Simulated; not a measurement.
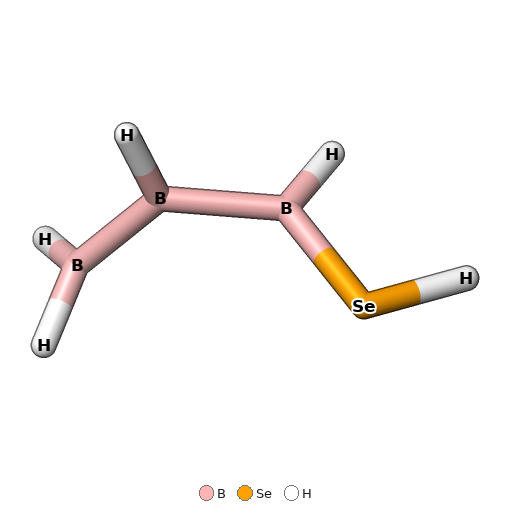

The picture shows the input geometry.

Input:

```yaml
crystal:
  periodic: [false, false, false]
  atoms:
    - {symbol: B, position_ang: [-0.406622, 1.002572, -1.538763]}
    - {symbol: B, position_ang: [0.639539, 0.305852, -0.510204]}
    - {symbol: B, position_ang: [0.233473, -0.769828, 0.668204]}
    - {symbol: Se, position_ang: [-0.306142, -0.217447, 2.419483]}
    - {symbol: H, position_ang: [-0.724343, 0.502747, -2.581316]}
    - {symbol: H, position_ang: [-0.908821, 2.060667, -1.274337]}
    - {symbol: H, position_ang: [1.809583, 0.571359, -0.633638]}
    - {symbol: H, position_ang: [0.258237, -1.944382, 0.444568]}
    - {symbol: H, position_ang: [-0.506405, -1.557840, 2.988904]}
basis:
  gaussian: {orbitals: "6-31G*"}
hamiltonian: {xc: {name: PBE}, dispersion: d3bjatm}
md: {timestep: 1 fs, n_steps: 20, ensemble: nve, temperature: 500, initial_velocities: maxwell_boltzmann, seed: 159}
```

Command:

```sh
dft run in.yaml --threads 2 --pin off --events-out ev --progress --plain --max-ram 4352MiB
```

What the program printed (its end):

```
mean field -67436.82934122 eV, -2478.2577679651 hartree, gradient 2.5e-5 eV, S^2 0.000000; 1 other end points of the search recorded, 0 dependent functions left out
the calculation of the forces begins
reference -67436.82937528 eV, -2478.2577692168 hartree; 27, 27 occupied and 63, 63 virtual orbitals, 1019 factors
md step    20: t =    20.00 fs  T =   316.1 K  F+E_penalty+E_count = -67436.99604345 eV  E_kin = 0.286024 eV  conserved = -67436.71001961 eV  (44 SCF iters, 3 dispersion substeps)
Total energy: -67436.99607751 eV, -2478.2638954107 hartree
Atom 0 at    -0.388299     1.020213    -1.645246 Å, force     0.030719    -0.447038     0.422047 eV/Å
Atom 1 at     0.632142     0.374579    -0.487986 Å, force    -0.117976    -0.065494    -0.626983 eV/Å
Atom 2 at     0.194008    -0.780607     0.646128 Å, force     0.162400     0.462793    -0.021074 eV/Å
Atom 3 at    -0.303336    -0.225923     2.438579 Å, force     0.015006    -0.785278     0.243753 eV/Å
Atom 4 at    -0.786347     0.212929    -2.504605 Å, force     0.254466     0.666078     0.235473 eV/Å
Atom 5 at    -0.781275     2.181270    -1.636627 Å, force     0.005072    -0.435818    -0.122873 eV/Å
Atom 6 at     1.833036     0.590504    -0.696536 Å, force    -0.364500    -0.166507     0.166374 eV/Å
Atom 7 at     0.215783    -1.928184     0.243105 Å, force    -0.038669     0.125773     0.295409 eV/Å
Atom 8 at    -0.466717    -1.570546     3.183242 Å, force     0.053482     0.645491    -0.592126 eV/Å
Dipole moment:     0.022041    -0.130028     0.048237 e Å
```

The calculation finished and met its thresholds.

Timing: the run behind this (9 atoms in its input) needed 31 s of wall time on 2 threads of Arm Neoverse V1. The host was shared with other jobs. The program was a development build.
